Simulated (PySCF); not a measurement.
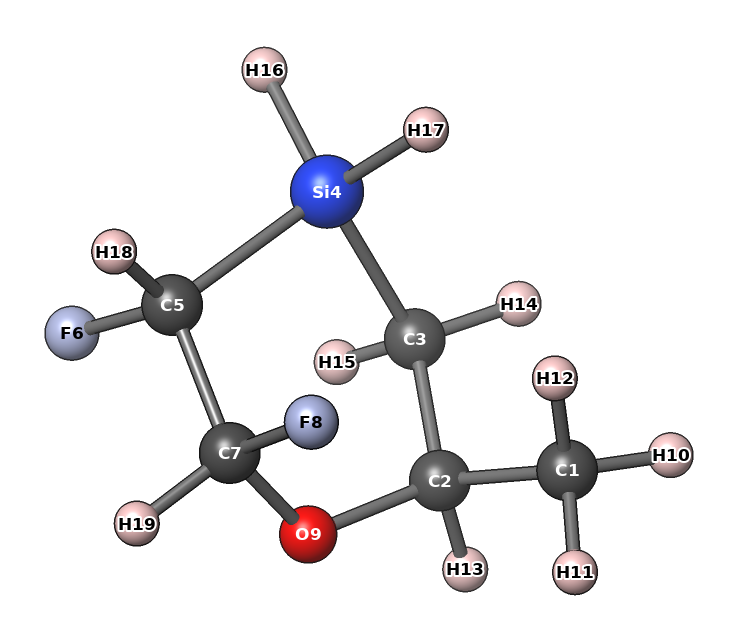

The geometry was computed by an optimisation with PBE0-D3(BJ)/def2-SVP. No frequency run is at hand to confirm it as a minimum. Method: delta-SCF UKS SCAN, pcX-2 on the ionised atom, pcseg-1 elsewhere, spin-free X2C (PySCF 2.14.0).

Give the core-electron binding energies (to vacuum; p and d levels without spin–orbit splitting) of C1 1s, C2 1s, C3 1s, Si4 1s, Si4 2p, C5 1s, F6 1s, C7 1s, F8 1s, O9 1s.

```json
{"atom": "C1", "level": "1s", "binding energy (eV)": "290.7"}
{"atom": "C2", "level": "1s", "binding energy (eV)": "292.4"}
{"atom": "C3", "level": "1s", "binding energy (eV)": "290.4"}
{"atom": "Si4", "level": "1s", "binding energy (eV)": "1846.4"}
{"atom": "Si4", "level": "2p", "binding energy (eV)": "106.9"}
{"atom": "C5", "level": "1s", "binding energy (eV)": "292.5"}
{"atom": "F6", "level": "1s", "binding energy (eV)": "692.4"}
{"atom": "C7", "level": "1s", "binding energy (eV)": "294.5"}
{"atom": "F8", "level": "1s", "binding energy (eV)": "692.4"}
{"atom": "O9", "level": "1s", "binding energy (eV)": "538.7"}
```

The PySCF run behind this (19 atoms in its input) took 2.5 min of wall time on one thread of Intel Xeon 6975P-C, with a peak memory of 0.68 GiB. The host was shared, so the time is rough.
